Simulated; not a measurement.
**UBLYP/def2-TZVP run of CH4N (SMILES [CH2]N)**

What is the electronic atomisation energy of CH4N at UBLYP/def2-TZVP? 

The calculation is run with an electronic-structure code.

**1. The molecule**

CH4N has 6 atoms, charge 0, and is taken as a doublet. As SMILES, `[CH2]N`. The shape is that of a PBE0-D4/def2-TZVP optimisation.

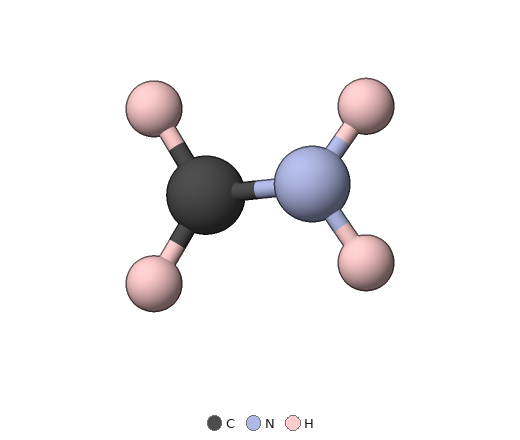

The structure, seen from a chosen angle (carbon dark grey, nitrogen light blue, hydrogen pink).

**2. The energy at UBLYP/def2-TZVP**

The input, run.yaml:

```yaml
basis:
  gaussian:
    orbitals: def2-TZVP
crystal:
  periodic: [false, false, false]
  atoms:
    - symbol: C
      position_ang: [-0.319900, -0.571400, -0.195400]
    - symbol: "N"
      position_ang: [0.368400, 0.544400, 0.254100]
    - symbol: H
      position_ang: [-1.285500, -0.763000, 0.252600]
    - symbol: H
      position_ang: [0.275200, -1.412900, -0.523600]
    - symbol: H
      position_ang: [1.200400, 0.778600, -0.264400]
    - symbol: H
      position_ang: [-0.196500, 1.360300, 0.430400]
hamiltonian:
  xc: {name: BLYP}
accuracy: high
output: {orbitals: {seedname: orbitals}}
magnetization:
  spin_polarized: true
  initial_magnetization: 1
```

Launch:

```sh
dft run run.yaml --threads 1 --pin off --max-ram 3480MiB --events-out events.jsonl --progress --plain --runs-dir runs
```

Log:

```text
Warning: RAYON_NUM_THREADS=1 ignored (pool sized by the plan → 1); use --threads N
Functional definition: BLYP
  name "BLYP"
  parameter beta = 0.0042
  parameter a = 0.04918
  parameter b = 0.132
  parameter c = 0.2533
  parameter d = 0.349
  exchange = b88_x(beta = beta)
  correlation = lyp_c(a = a, b = b, c = c, d = d)
1583 factors; integrals over basis functions are off by at most 3.8e-9 eV
mean field evaluation 1: about -2581.3141 eV, gradient 4.7e1 eV
mean field evaluation 2: about -2555.1844 eV, gradient 8.1e1 eV
mean field evaluation 4: about -2590.2740 eV, gradient 7.4e0 eV
mean field evaluation 8: about -2590.5037 eV, gradient 1.7e-1 eV
mean field evaluation 16: about -2590.5038 eV, gradient 1.8e-5 eV
mean field -2590.50382934 eV, -95.1992598216 hartree, gradient 2.7e-8 eV, S^2 0.752687; 0 other end points of the search recorded, 0 dependent functions left out
reference -2590.50387476 eV, -95.1992614910 hartree; 9, 8 occupied and 77, 78 virtual orbitals, 1583 factors
Total energy: -2590.50387476 eV, -95.1992614910 hartree
```

Run time: 5.1 s. Hardware: 1 thread of Arm Neoverse V1, shared host; peak memory 0.2 GiB.

**3. The C atom, same level**

The input, molecule.yaml:

```yaml
crystal:
  periodic: [false, false, false]
  atoms:
    - {symbol: C, position_ang: [0.000000, 0.000000, 0.000000]}
basis:
  gaussian: {orbitals: def2-TZVP}
magnetization: {spin_polarized: true, initial_magnetization: 2}
hamiltonian: {xc: {name: BLYP}}
accuracy: high
```

Run the same way, it converges to -37.84656 Eh (log not shown).

**4. The H atom**

The input, molecule.yaml:

```yaml
crystal:
  periodic: [false, false, false]
  atoms:
    - {symbol: H, position_ang: [0.000000, 0.000000, 0.000000]}
basis:
  gaussian: {orbitals: def2-TZVP}
magnetization: {spin_polarized: true, initial_magnetization: 1}
accuracy: high
hamiltonian: {xc: {name: BLYP}}
```

Launch:

```sh
dft run molecule.yaml --threads 1 --pin off --max-ram 3480MiB --events-out events.jsonl --progress --plain --runs-dir runs
```

Log, cut to the lines that bear on the results:

```text
Warning: RAYON_NUM_THREADS=1 ignored (pool sized by the plan → 1); use --threads N
[... 9 set-up lines as earlier in the session ...]
21 factors; integrals over basis functions are off by at most 4.9e-8 eV
mean field evaluation 1: about -13.5347 eV, gradient 6.6e-1 eV
mean field evaluation 2: about -13.5397 eV, gradient 9.7e-2 eV
mean field evaluation 4: about -13.5391 eV, gradient 3.0e-3 eV
mean field evaluation 8: about -13.5391 eV, gradient 1.3e-6 eV
mean field -13.53905511 eV, -0.4975510982 hartree, gradient 6.8e-9 eV, S^2 0.750000; 0 other end points of the search recorded, 0 dependent functions left out
reference -13.53908547 eV, -0.4975522139 hartree; 1, 0 occupied and 5, 6 virtual orbitals, 21 factors
Total energy: -13.53908547 eV, -0.4975522139 hartree
```

Wall time 0.12 s (1 thread of Arm Neoverse V1, shared host).

**5. The N atom, same level**

The input, run.yaml:

```yaml
crystal:
  periodic: [false, false, false]
  atoms:
    - {symbol: N, position_ang: [0.000000, 0.000000, 0.000000]}
basis:
  gaussian:
    orbitals: def2-TZVP
magnetization:
  spin_polarized: true
  initial_magnetization: 3
hamiltonian:
  xc: {name: BLYP}
accuracy: high
```

Launch:

```sh
dft run run.yaml --threads 1 --pin off --max-ram 3480MiB --events-out events.jsonl --progress --plain --runs-dir runs
```

Log, cut to the lines that bear on the results:

```text
Warning: RAYON_NUM_THREADS=1 ignored (pool sized by the plan → 1); use --threads N
[... 9 set-up lines as earlier in the session ...]
312 factors; integrals over basis functions are off by at most 3.3e-9 eV
mean field evaluation 1: about -1485.0607 eV, gradient 9.7e0 eV
mean field evaluation 2: about -1485.0896 eV, gradient 9.1e0 eV
mean field evaluation 4: about -1485.4533 eV, gradient 1.6e-1 eV
mean field evaluation 8: about -1485.4532 eV, gradient 9.7e-4 eV
mean field -1485.45317506 eV, -54.5893973071 hartree, gradient 2.9e-8 eV, S^2 3.753027; 0 other end points of the search recorded, 0 dependent functions left out
reference -1485.45320141 eV, -54.5893982756 hartree; 5, 2 occupied and 26, 29 virtual orbitals, 312 factors
Total energy: -1485.45320141 eV, -54.5893982756 hartree
```

Run time: 0.45 s. Hardware: 1 thread of Arm Neoverse V1, shared host.

**6. Outcome**

Level: UBLYP/def2-TZVP.

| quantity | value |
| --- | --- |
| molecule: total energy | -95.19926 Eh |
| molecule: HOMO energy (highest over α and β) | -2.85 eV |
| molecule: LUMO energy (lowest over α and β) | -1.29 eV |
| molecule: ⟨S²⟩ | 0.753 |
| C atom: total energy | -37.84656 Eh |
| C atom: ⟨S²⟩ | 2.003 |
| H atom: total energy | -0.49755 Eh |
| H atom: ⟨S²⟩ | 0.750 |
| N atom: total energy | -54.58940 Eh |
| N atom: ⟨S²⟩ | 3.753 |
| electronic atomisation energy | 21.037 eV |

Taking the molecule apart into free atoms costs 21.04 eV (2030 kJ/mol), before zero-point energy and without spin-orbit coupling.
